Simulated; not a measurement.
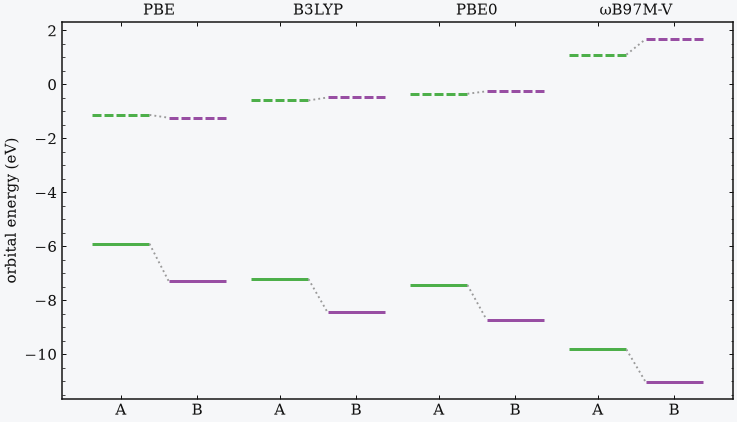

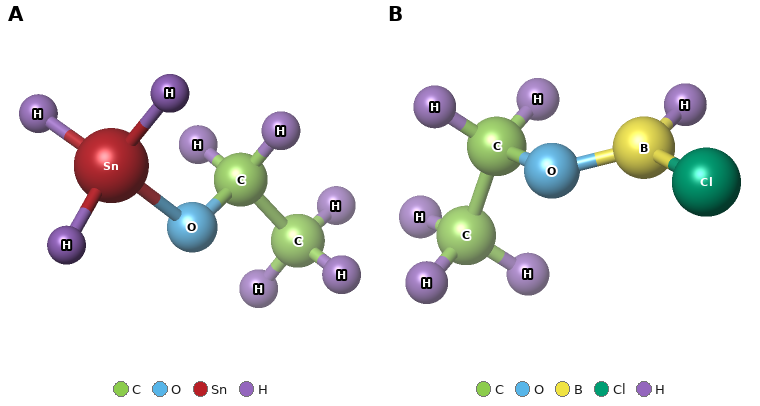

One change: A, C₂H₈OSn (SMILES CC[O][SnH3]), becomes B, C₂H₆BClO (SMILES CCOBCl). SnH₃ on O is replaced by BHCl (bound through B). HOMO (solid) and LUMO (dashed) computed in def2-TZVPP at PBE0-D4/def2-TZVP geometries, both minima by their frequencies, gas phase. Empty levels above zero depend strongly on the basis.

**What does the change do to HOMO and LUMO?**

PBE: the HOMO falls by 1.38 eV, the LUMO falls by 0.10 eV, and the separation goes from 4.78 to 6.05 eV. B3LYP: the HOMO falls by 1.23 eV, the LUMO rises by 0.11 eV, and the separation goes from 6.62 to 7.97 eV. PBE0: the HOMO falls by 1.28 eV, the LUMO rises by 0.09 eV, and the separation goes from 7.09 to 8.47 eV. ωB97M-V: the HOMO falls by 1.20 eV, the LUMO rises by 0.57 eV, and the separation goes from 10.93 to 12.70 eV.

**Do the functionals agree on the effect?**

Not on every direction; the HOMO shift lies between −1.38 and −1.20 eV and the LUMO shift between −0.10 and 0.57 eV, while the separations themselves differ by up to 6.6 eV between functionals.

Caveats: core potentials past krypton; spin-orbit coupling is left out, and with Sn it can shift these values; one conformer of each flexible molecule.
